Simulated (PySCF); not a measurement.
# B₂BrH₅O₂Si: NMR shifts and electronic excitations at several levels of theory

How much do the NMR shifts and electronic excitations of B₂BrH₅O₂Si (`BOB(Br)O[SiH3]`) depend on the level of theory, and what does each level cost?

Computed with PySCF 2.14.0, with density-fitted response routines of our own, on a single molecule in the gas phase. Atoms are numbered from 0 throughout.

## 1. The molecule as given

11 atoms, charge 0, multiplicity 1; geometry from: GFN2-xTB. The atoms were then displaced at random by about 0.01 Å, so the start is not that level's minimum.

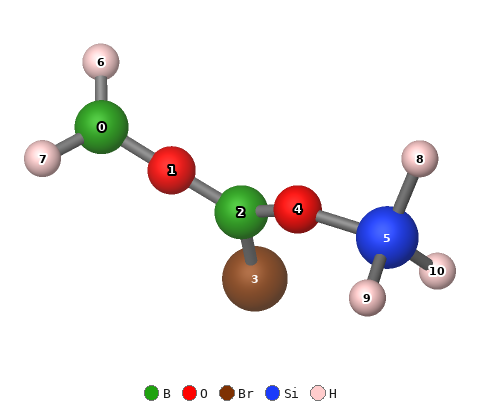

The starting geometry (boron green, oxygen red, bromine brown, silicon blue, hydrogen pink), atoms numbered; sticks join atoms by distance.

## 2. Relaxing the molecule at PBE0-D3(BJ)/def2-SVP

Job settings and geometry (Å):

```
{"job": {"xc": "PBE0", "basis": "def2-SVP", "d3": "d3bj", "grid": 1, "shake": 0.01, "kind": "geom"}, "charge": 0, "multiplicity": 1}
B      2.764270    -0.466880     0.427090
O      1.499300    -0.356020     0.009190
B      0.248410    -0.303070    -0.422930
Br    -0.050580    -1.091560    -2.125740
O     -0.722680     0.249280     0.249980
Si    -2.298910     0.654340     0.398690
H      3.075940    -1.385790     1.050370
H      3.514470     0.423860     0.142060
H     -2.563570     0.326540     1.816850
H     -2.330490     2.071790     0.092200
H     -3.098060    -0.148330    -0.524680
```

Started as:

```bash
$ OMP_NUM_THREADS=1 python probes_run.py task.json out
```

The driver reads the jobs from task.json and runs them one after another.

Log:

```text
step   0  E = -3065.78818054  max force = 0.023881
step   1  E = -3065.79563876  max force = 0.005798
step   2  E = -3065.79605511  max force = 0.003041
step   3  E = -3065.79618292  max force = 0.003913
step   4  E = -3065.79631954  max force = 0.003218
step   5  E = -3065.79643289  max force = 0.001906
step   6  E = -3065.79648116  max force = 0.000790
step   7  E = -3065.79651922  max force = 0.001071
step   8  E = -3065.79665077  max force = 0.002906
step   9  E = -3065.79662468  max force = 0.007549
step  10  E = -3065.79693251  max force = 0.003858
step  11  E = -3065.79711645  max force = 0.002324
step  12  E = -3065.79739678  max force = 0.002121
step  13  E = -3065.79745446  max force = 0.000800
step  14  E = -3065.79746721  max force = 0.000399
optimisation converged
```

It took 2.1 min on 1 thread of Arm Neoverse V1, shared host; peak memory 0.54 GiB.

Along the way:

```csv
step,energy from step 0 (eV),largest force component (eV/Å)
0,0.0000,1.2280
1,-0.2029,0.2981
2,-0.2143,0.1564
3,-0.2178,0.2012
4,-0.2215,0.1655
5,-0.2246,0.0980
6,-0.2259,0.0406
7,-0.2269,0.0551
8,-0.2305,0.1494
9,-0.2298,0.3882
10,-0.2382,0.1984
11,-0.2432,0.1195
12,-0.2508,0.1091
13,-0.2524,0.0411
14,-0.2527,0.0205
```

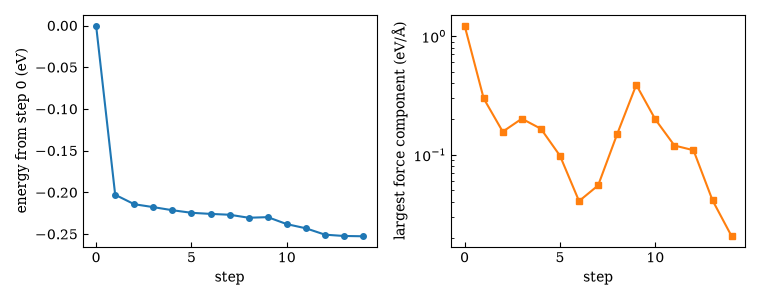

Energy and largest force along the relaxation.

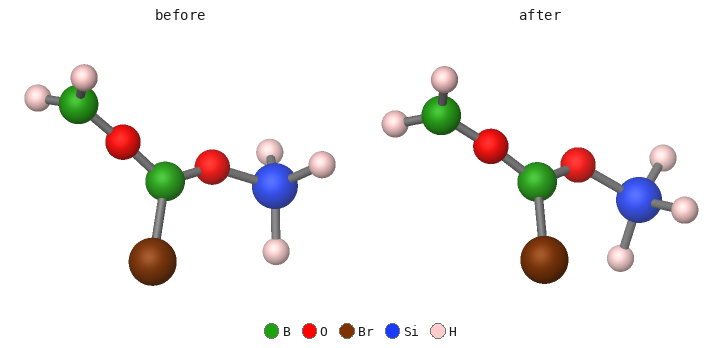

Before and after, at one scale.

Distances of close pairs at the start and the end, largest changes first:

```csv
bond,before (Å),after (Å),change (Å)
B0–H6,1.153,1.210,+0.057
O4–Si5,1.634,1.687,+0.053
B2–Br3,1.900,1.947,+0.047
Si5–H9,1.451,1.489,+0.038
B2–O4,1.304,1.341,+0.037
Si5–H10,1.461,1.489,+0.028
B0–H7,1.199,1.209,+0.010
O1–B2,1.324,1.334,+0.009
```

The next job starts from the end point, and lists it.

```csv
at the end point,value
point group (found at 0.08 Å tolerance),C1
"rotational constants (GHz, main isotopes)","1.916, 1.405, 0.825"
dipole moment (D),1.19
```

## 3. Nuclear shieldings: PBE0/6-31G*

Job settings and geometry (Å):

```
{"job": {"kind": "nmr", "xc": "PBE0", "basis": "6-31G*", "pop": true}, "charge": 0, "multiplicity": 1}
B      3.122847    -1.247420    -0.930469
O      1.852361    -0.975467    -1.250722
B      0.589059    -0.802636    -1.642342
Br     0.158781    -1.117648    -3.515316
O     -0.367381    -0.418715    -0.784116
Si    -2.025646    -0.163680    -0.964559
H      3.410418    -2.374838    -0.598669
H      3.934742    -0.352473    -0.981221
H     -2.528980     0.172405     0.393021
H     -2.260602     0.967436    -1.903499
H     -2.674947    -1.406048    -1.466704
```

Method: GIAO PBE0/6-31G* NMR shielding, non-relativistic, gas phase.

Log:

```text
coarse grid: 46824 points
cycle   1  E = -3065.8818950294  dE = -4.257e-01  |g| = 8.211e-01  |ddm| = 3.079e+00
cycle   2  E = -3065.6854901504  dE =  1.964e-01  |g| = 1.302e+00  |ddm| = 1.408e+00
cycle   3  E = -3066.0065605642  dE = -3.211e-01  |g| = 7.837e-02  |ddm| = 9.556e-01
cycle   4  E = -3066.0079351281  dE = -1.375e-03  |g| = 4.428e-02  |ddm| = 1.580e-01
cycle   5  E = -3066.0084630255  dE = -5.279e-04  |g| = 5.505e-03  |ddm| = 5.225e-02
cycle   6  E = -3066.0084695735  dE = -6.548e-06  |g| = 1.541e-03  |ddm| = 7.577e-03
final grid: 96696 points
cycle   7  E = -3066.0084172313  dE =  3.207e-07  |g| = 2.090e-03  |ddm| = 2.840e-03
cycle   8  E = -3066.0084160695  dE =  1.162e-06  |g| = 3.257e-03  |ddm| = 3.610e-03
cycle   9  E = -3066.0084180251  dE = -1.956e-06  |g| = 2.832e-04  |ddm| = 2.211e-03
cycle  10  E = -3066.0084180402  dE = -1.517e-08  |g| = 1.814e-05  |ddm| = 2.518e-04
cycle  11  E = -3066.0084180403  dE = -9.231e-11  |g| = 4.977e-06  |ddm| = 2.756e-05
converged SCF energy = -3066.0084180403

GIAO shielding tensors (ppm)
atom      isotropic    diamagn.    paramagn.     s11        s22        s33       span
  0 B       69.791     197.361    -127.569     22.093     74.419    112.863     90.770
  1 O       89.821     386.137    -296.316      1.820     52.826    214.817    212.997
  2 B       91.990     200.907    -108.917     83.035     94.706     98.228     15.193
  3 Br    2553.887    3121.626    -567.738   2341.126   2437.665   2882.871    541.745
  4 O      221.405     393.515    -172.110     99.415    266.309    298.492    199.077
  5 Si     419.209     879.979    -460.771    384.507    395.639    477.480     92.973
  6 H       26.306      28.958      -2.652     25.451     25.753     27.715      2.265
  7 H       26.328      29.578      -3.250     25.511     25.793     27.679      2.168
  8 H       26.828      29.535      -2.707     23.431     25.048     32.004      8.573
  9 H       26.627      28.455      -1.828     23.108     25.602     31.170      8.062
 10 H       26.600      27.940      -1.340     23.013     25.775     31.013      8.001
```

It took 13 s on 1 thread of Arm Neoverse V1, shared host; peak memory 0.63 GiB.

Shifts follow as δ = σ(reference) − σ, with reference shieldings (ppm) from runs at the same level and on the same kind of geometry: 1H TMS 31.96, 29Si TMS 418.1, 17O H2O 324.2, 11B BF3·OEt2 112.3, 79Br HBr 2580. The references are single molecules in the gas phase, so shifts against H2O, NH3, PH3, H3PO4 or CFCl3 are not on the usual liquid scales and can be off by tens of ppm. Atoms listed in one row are averaged.

```csv
atoms,environment,σ (ppm),δ (ppm)
"H6, H7",hydrogen on a boron bonded to O,26.32,5.65
"H8, H9, H10",hydrogen on a silicon bonded to O,26.68,5.28
B0,"boron bonded to O, 2 H",69.8,42.5
B2,"boron bonded to Br, 2 O",92.0,20.3
O1,oxygen bonded to 2 B,89.8,234.4
O4,"oxygen bonded to B, Si",221.4,102.8
Br3,bromine bonded to B,2554,27
Si5,"silicon bonded to O, 3 H",419.2,-1.1
```

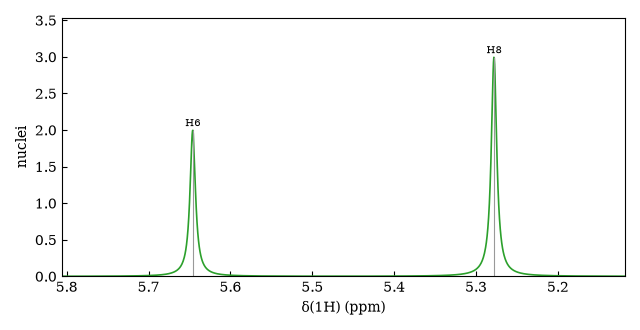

1H lines at the computed shifts, without couplings. Lines are broadened to a width of 0.01 ppm (Lorentzian).

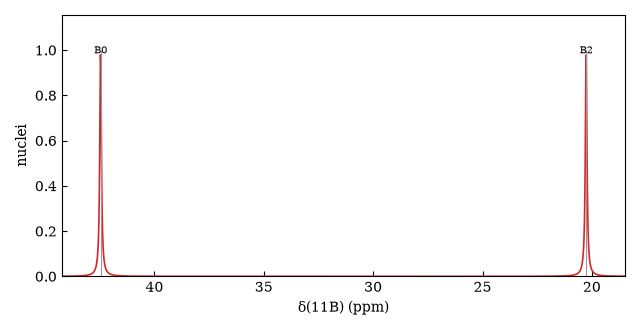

11B lines at the computed shifts, without couplings. Lines are broadened to a width of 0.09 ppm (Lorentzian).

Charges from the same density, by scheme (e):

```csv
atoms,Mulliken,IAO,Hirshfeld,ESP fit
B0,0.18,0.20,0.20,0.26
O1,-0.25,-0.36,-0.16,-0.14
B2,0.47,0.43,0.26,0.29
Br3,-0.22,-0.11,-0.11,-0.17
O4,-0.51,-0.62,-0.25,-0.32
Si5,0.58,0.83,0.38,0.51
```

IAO charges:

```csv
atom,value (e)
B0,0.20
O1,-0.36
B2,0.43
Br3,-0.11
O4,-0.62
Si5,0.83
H6,-0.01
H7,-0.01
H8,-0.12
H9,-0.12
H10,-0.12
```

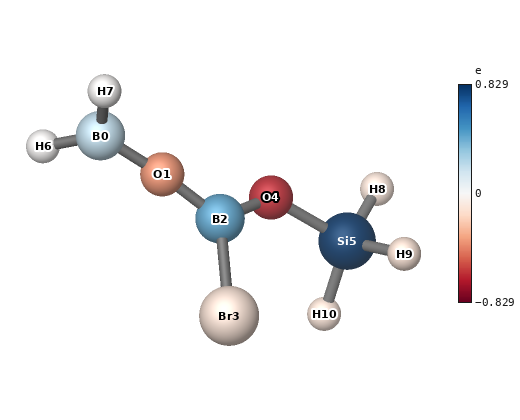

IAO charges, as colours on the atoms.

Mayer bond orders: B0–O1 1.25, O1–B2 1.17, B2–Br3 1.03, B2–O4 1.22, O4–Si5 0.86.

## 4. Nuclear shieldings: PBE0/def2-SVP

The job, as its differences from that of step 3:

```diff
@@ -1,2 +1,2 @@
-{"job": {"kind": "nmr", "xc": "PBE0", "basis": "6-31G*", "pop": true}, "charge": 0, "multiplicity": 1}
+{"job": {"kind": "nmr", "xc": "PBE0", "basis": "def2-SVP", "pop": true}, "charge": 0, "multiplicity": 1}
 B      3.122847    -1.247420    -0.930469
```

Level: GIAO PBE0/def2-SVP NMR shielding, non-relativistic, gas phase.

Log:

```text
coarse grid: 46824 points
cycle   1  E = -3065.6656684072  dE = -4.752e-01  |g| = 8.117e-01  |ddm| = 3.416e+00
cycle   2  E = -3065.4695858651  dE =  1.961e-01  |g| = 1.296e+00  |ddm| = 1.513e+00
cycle   3  E = -3065.7872532393  dE = -3.177e-01  |g| = 7.950e-02  |ddm| = 1.021e+00
cycle   4  E = -3065.7886231421  dE = -1.370e-03  |g| = 4.483e-02  |ddm| = 1.500e-01
cycle   5  E = -3065.7891634146  dE = -5.403e-04  |g| = 5.478e-03  |ddm| = 5.052e-02
cycle   6  E = -3065.7891695194  dE = -6.105e-06  |g| = 1.636e-03  |ddm| = 7.179e-03
final grid: 96696 points
cycle   7  E = -3065.7891138704  dE =  5.742e-07  |g| = 2.451e-03  |ddm| = 3.029e-03
cycle   8  E = -3065.7891119359  dE =  1.935e-06  |g| = 4.057e-03  |ddm| = 4.372e-03
cycle   9  E = -3065.7891149694  dE = -3.034e-06  |g| = 2.007e-04  |ddm| = 2.741e-03
cycle  10  E = -3065.7891149779  dE = -8.486e-09  |g| = 1.493e-05  |ddm| = 2.228e-04
cycle  11  E = -3065.7891149779  dE = -6.094e-11  |g| = 3.776e-06  |ddm| = 2.047e-05
converged SCF energy = -3065.7891149779

GIAO shielding tensors (ppm)
atom      isotropic    diamagn.    paramagn.     s11        s22        s33       span
  0 B       65.668     198.470    -132.802     16.802     67.556    112.646     95.844
  1 O       84.852     378.819    -293.967    -12.878     47.784    219.651    232.530
  2 B       87.857     204.873    -117.015     78.876     91.898     92.799     13.923
  3 Br    2526.342    3123.709    -597.366   2278.718   2442.462   2857.848    579.130
  4 O      224.745     385.688    -160.943    104.114    265.109    305.013    200.899
  5 Si     443.869     878.757    -434.889    411.146    416.671    503.789     92.644
  6 H       25.830      29.056      -3.225     24.912     25.329     27.250      2.338
  7 H       25.865      29.749      -3.885     24.996     25.392     27.207      2.211
  8 H       26.453      29.342      -2.889     23.105     24.593     31.661      8.556
  9 H       26.321      28.421      -2.100     22.913     25.340     30.710      7.797
 10 H       26.291      27.871      -1.580     22.808     25.520     30.545      7.737
```

Run time: 14 s. Hardware: 1 thread of Arm Neoverse V1, shared host; peak memory 0.8 GiB.

In short: δ B0 45.0, B2 22.8, O1 258.2, O4 118.3, H6 5.49, H8 4.99 ppm (means over like atoms).

## 5. NMR shieldings: PBE0/def2-TZVP

The job, as its differences from that of step 4:

```diff
@@ -1,2 +1,2 @@
-{"job": {"kind": "nmr", "xc": "PBE0", "basis": "def2-SVP", "pop": true}, "charge": 0, "multiplicity": 1}
+{"job": {"kind": "nmr", "xc": "PBE0", "basis": "def2-TZVP", "pop": true}, "charge": 0, "multiplicity": 1}
 B      3.122847    -1.247420    -0.930469
```

With the program's defaults for keys left out, this is: GIAO PBE0/def2-TZVP NMR shielding, non-relativistic, gas phase.

Log:

```text
coarse grid: 46824 points
cycle   1  E = -3066.2977835419  dE = -4.318e-01  |g| = 9.221e-01  |ddm| = 2.820e+00
cycle   2  E = -3066.0539762761  dE =  2.438e-01  |g| = 1.463e+00  |ddm| = 1.361e+00
cycle   3  E = -3066.4314378212  dE = -3.775e-01  |g| = 1.144e-01  |ddm| = 1.050e+00
cycle   4  E = -3066.4339602924  dE = -2.522e-03  |g| = 4.500e-02  |ddm| = 1.408e-01
cycle   5  E = -3066.4344891814  dE = -5.289e-04  |g| = 1.415e-02  |ddm| = 4.831e-02
cycle   6  E = -3066.4345228768  dE = -3.370e-05  |g| = 2.286e-03  |ddm| = 9.965e-03
cycle   7  E = -3066.4345235084  dE = -6.316e-07  |g| = 1.253e-03  |ddm| = 1.895e-03
final grid: 96696 points
cycle   8  E = -3066.4344913410  dE =  5.115e-07  |g| = 2.158e-03  |ddm| = 3.761e-03
cycle   9  E = -3066.4344897185  dE =  1.623e-06  |g| = 3.749e-03  |ddm| = 2.757e-03
cycle  10  E = -3066.4344921519  dE = -2.433e-06  |g| = 7.080e-05  |ddm| = 1.729e-03
cycle  11  E = -3066.4344921531  dE = -1.222e-09  |g| = 8.549e-06  |ddm| = 6.063e-05
cycle  12  E = -3066.4344921531  dE = -2.228e-11  |g| = 4.425e-06  |ddm| = 1.017e-05
converged SCF energy = -3066.4344921531

GIAO shielding tensors (ppm)
atom      isotropic    diamagn.    paramagn.     s11        s22        s33       span
  0 B       58.758     200.668    -141.910      5.752     62.727    107.797    102.045
  1 O       59.324     383.737    -324.413    -34.182     14.483    197.670    231.851
  2 B       81.804     204.684    -122.880     69.931     87.087     88.393     18.462
  3 Br    2515.958    3123.351    -607.393   2280.602   2408.850   2858.422    577.820
  4 O      202.241     383.659    -181.418     78.657    250.189    277.877    199.221
  5 Si     365.983     877.856    -511.873    327.540    336.941    433.467    105.927
  6 H       25.889      29.126      -3.237     24.981     25.368     27.318      2.337
  7 H       25.906      29.757      -3.851     25.020     25.475     27.224      2.204
  8 H       26.308      29.786      -3.477     23.179     24.447     31.300      8.121
  9 H       26.153      28.901      -2.747     22.856     25.067     30.537      7.681
 10 H       26.124      28.375      -2.250     22.761     25.218     30.394      7.632
```

Run time: 38 s. Hardware: 1 thread of Arm Neoverse V1, shared host; peak memory 0.95 GiB.

In short: δ B0 43.9, B2 20.8, O1 273.2, O4 130.3, H6 5.58, H8 5.29 ppm (means over like atoms).

## 6. Shielding tensors: PBE0/cc-pVDZ

The job, as its differences from that of step 5:

```diff
@@ -1,2 +1,2 @@
-{"job": {"kind": "nmr", "xc": "PBE0", "basis": "def2-TZVP", "pop": true}, "charge": 0, "multiplicity": 1}
+{"job": {"kind": "nmr", "xc": "PBE0", "basis": "cc-pVDZ", "pop": true}, "charge": 0, "multiplicity": 1}
 B      3.122847    -1.247420    -0.930469
```

Level: GIAO PBE0/cc-pVDZ NMR shielding, non-relativistic, gas phase.

Log:

```text
coarse grid: 46824 points
cycle   1  E = -3066.1896683810  dE = -3.662e-01  |g| = 8.110e-01  |ddm| = 6.310e+00
cycle   2  E = -3065.9869376649  dE =  2.027e-01  |g| = 1.311e+00  |ddm| = 2.542e+00
cycle   3  E = -3066.3113077975  dE = -3.244e-01  |g| = 8.220e-02  |ddm| = 1.517e+00
cycle   4  E = -3066.3128257712  dE = -1.518e-03  |g| = 4.153e-02  |ddm| = 2.438e-01
cycle   5  E = -3066.3133276543  dE = -5.019e-04  |g| = 6.152e-03  |ddm| = 8.538e-02
cycle   6  E = -3066.3133372239  dE = -9.570e-06  |g| = 1.645e-03  |ddm| = 1.672e-02
final grid: 96696 points
cycle   7  E = -3066.3132661217  dE =  6.351e-07  |g| = 2.512e-03  |ddm| = 5.759e-03
cycle   8  E = -3066.3132639831  dE =  2.139e-06  |g| = 4.217e-03  |ddm| = 7.949e-03
cycle   9  E = -3066.3132673225  dE = -3.339e-06  |g| = 1.917e-04  |ddm| = 4.810e-03
cycle  10  E = -3066.3132673317  dE = -9.252e-09  |g| = 2.676e-05  |ddm| = 4.549e-04
cycle  11  E = -3066.3132673319  dE = -1.755e-10  |g| = 5.424e-06  |ddm| = 5.682e-05
converged SCF energy = -3066.3132673319

GIAO shielding tensors (ppm)
atom      isotropic    diamagn.    paramagn.     s11        s22        s33       span
  0 B       69.230     200.290    -131.060     20.356     71.901    115.433     95.077
  1 O       80.682     370.000    -289.318    -17.961     43.516    216.492    234.453
  2 B       91.814     207.129    -115.315     81.007     96.866     97.567     16.560
  3 Br    2525.157    3122.565    -597.408   2281.801   2423.384   2870.286    588.485
  4 O      223.544     377.227    -153.683     98.197    270.044    302.391    204.194
  5 Si     443.694     880.618    -436.924    409.226    418.845    503.011     93.784
  6 H       25.648      29.412      -3.763     24.683     25.215     27.046      2.363
  7 H       25.665      30.061      -4.395     24.735     25.263     26.999      2.263
  8 H       26.397      29.318      -2.922     22.863     24.526     31.802      8.938
  9 H       26.310      28.608      -2.297     22.765     25.301     30.865      8.100
 10 H       26.289      28.135      -1.846     22.676     25.495     30.694      8.018
```

It took 15 s on 1 thread of Arm Neoverse V1, shared host; peak memory 0.75 GiB.

This run: δ B0 44.6, B2 22.0, O1 262.7, O4 119.8, H6 5.63, H8 4.96 ppm (means over like atoms).

## 7. Shielding tensors: PBE0/cc-pVTZ

The job, as its differences from that of step 6:

```diff
@@ -1,2 +1,2 @@
-{"job": {"kind": "nmr", "xc": "PBE0", "basis": "cc-pVDZ", "pop": true}, "charge": 0, "multiplicity": 1}
+{"job": {"kind": "nmr", "xc": "PBE0", "basis": "cc-pVTZ", "pop": true}, "charge": 0, "multiplicity": 1}
 B      3.122847    -1.247420    -0.930469
```

Level: GIAO PBE0/cc-pVTZ NMR shielding, non-relativistic, gas phase.

Log:

```text
coarse grid: 46824 points
cycle   1  E = -3066.3392533720  dE = -4.132e-01  |g| = 9.023e-01  |ddm| = 6.411e+00
cycle   2  E = -3066.0989380026  dE =  2.403e-01  |g| = 1.452e+00  |ddm| = 2.423e+00
cycle   3  E = -3066.4713066247  dE = -3.724e-01  |g| = 9.886e-02  |ddm| = 1.522e+00
cycle   4  E = -3066.4731984095  dE = -1.892e-03  |g| = 5.022e-02  |ddm| = 2.063e-01
cycle   5  E = -3066.4738719873  dE = -6.736e-04  |g| = 9.174e-03  |ddm| = 7.685e-02
cycle   6  E = -3066.4738851910  dE = -1.320e-05  |g| = 2.784e-03  |ddm| = 1.253e-02
cycle   7  E = -3066.4738862880  dE = -1.097e-06  |g| = 1.063e-03  |ddm| = 3.751e-03
final grid: 96696 points
cycle   8  E = -3066.4738591839  dE =  3.407e-07  |g| = 1.806e-03  |ddm| = 3.478e-03
cycle   9  E = -3066.4738580597  dE =  1.124e-06  |g| = 3.137e-03  |ddm| = 4.936e-03
cycle  10  E = -3066.4738597497  dE = -1.690e-06  |g| = 6.457e-05  |ddm| = 3.121e-03
cycle  11  E = -3066.4738597506  dE = -9.341e-10  |g| = 1.298e-05  |ddm| = 9.574e-05
converged SCF energy = -3066.4738597506

GIAO shielding tensors (ppm)
atom      isotropic    diamagn.    paramagn.     s11        s22        s33       span
  0 B       59.387     198.155    -138.768      6.994     63.016    108.152    101.158
  1 O       62.812     378.974    -316.162    -29.655     18.564    199.526    229.181
  2 B       82.339     204.534    -122.195     70.906     86.717     89.394     18.488
  3 Br    2501.481    3122.288    -620.806   2241.404   2403.362   2859.678    618.274
  4 O      207.300     381.981    -174.681     81.723    256.832    283.344    201.621
  5 Si     386.804     885.029    -498.225    346.805    357.234    456.375    109.570
  6 H       25.837      29.120      -3.282     24.888     25.331     27.294      2.406
  7 H       25.853      29.632      -3.779     24.923     25.439     27.197      2.274
  8 H       26.342      29.731      -3.390     23.110     24.497     31.419      8.308
  9 H       26.169      28.649      -2.481     22.812     25.113     30.581      7.769
 10 H       26.139      28.067      -1.928     22.718     25.271     30.430      7.713
```

Wall time 45 s (1 thread of Arm Neoverse V1, shared host); peak memory 1.2 GiB.

Key values: δ B0 43.4, B2 20.4, O1 272.0, O4 127.5, H6 5.45, H8 5.07 ppm (means over like atoms).

## 8. NMR shieldings: PBE0/aug-cc-pVDZ

The job, as its differences from that of step 7:

```diff
@@ -1,2 +1,2 @@
-{"job": {"kind": "nmr", "xc": "PBE0", "basis": "cc-pVTZ", "pop": true}, "charge": 0, "multiplicity": 1}
+{"job": {"kind": "nmr", "xc": "PBE0", "basis": "aug-cc-pVDZ", "pop": true}, "charge": 0, "multiplicity": 1}
 B      3.122847    -1.247420    -0.930469
```

Level: GIAO PBE0/aug-cc-pVDZ NMR shielding, non-relativistic, gas phase.

Log:

```text
coarse grid: 46824 points
cycle   1  E = -3066.2013134468  dE = -3.683e-01  |g| = 8.208e-01  |ddm| = 7.945e+00
cycle   2  E = -3065.9814300826  dE =  2.199e-01  |g| = 1.348e+00  |ddm| = 2.970e+00
cycle   3  E = -3066.3245582522  dE = -3.431e-01  |g| = 8.533e-02  |ddm| = 1.807e+00
cycle   4  E = -3066.3261269161  dE = -1.569e-03  |g| = 4.626e-02  |ddm| = 3.025e-01
cycle   5  E = -3066.3267380500  dE = -6.111e-04  |g| = 6.894e-03  |ddm| = 9.249e-02
cycle   6  E = -3066.3267486789  dE = -1.063e-05  |g| = 2.721e-03  |ddm| = 1.789e-02
cycle   7  E = -3066.3267498506  dE = -1.172e-06  |g| = 1.026e-03  |ddm| = 4.871e-03
final grid: 96696 points
cycle   8  E = -3066.3266791303  dE =  3.405e-07  |g| = 1.734e-03  |ddm| = 6.763e-03
cycle   9  E = -3066.3266780111  dE =  1.119e-06  |g| = 2.993e-03  |ddm| = 5.998e-03
cycle  10  E = -3066.3266797175  dE = -1.706e-06  |g| = 1.070e-04  |ddm| = 3.704e-03
cycle  11  E = -3066.3266797206  dE = -3.033e-09  |g| = 1.568e-05  |ddm| = 2.228e-04
cycle  12  E = -3066.3266797206  dE = -7.003e-11  |g| = 3.439e-06  |ddm| = 4.039e-05
converged SCF energy = -3066.3266797206

GIAO shielding tensors (ppm)
atom      isotropic    diamagn.    paramagn.     s11        s22        s33       span
  0 B       67.316     234.160    -166.844     17.084     71.460    113.404     96.320
  1 O       81.138     352.112    -270.974    -14.159     42.179    215.393    229.552
  2 B       89.869     209.535    -119.666     78.838     93.104     97.663     18.825
  3 Br    2533.004    3121.777    -588.772   2287.366   2428.392   2883.255    595.889
  4 O      222.786     384.716    -161.930    103.551    269.182    295.623    192.072
  5 Si     442.104     887.773    -445.670    401.520    412.445    512.346    110.826
  6 H       25.667      28.939      -3.272     24.843     25.175     26.984      2.141
  7 H       25.682      30.057      -4.374     24.879     25.251     26.917      2.038
  8 H       26.303      29.066      -2.763     22.825     24.507     31.576      8.751
  9 H       26.139      28.236      -2.097     22.577     25.151     30.690      8.112
 10 H       26.111      27.195      -1.084     22.483     25.324     30.527      8.043
```

Run time: 30 s. Hardware: 1 thread of Arm Neoverse V1, shared host; peak memory 0.91 GiB.

In short: δ B0 42.9, B2 20.3, O1 254.8, O4 113.1, H6 5.72, H8 5.21 ppm (means over like atoms).

[end of part 1 of 2]
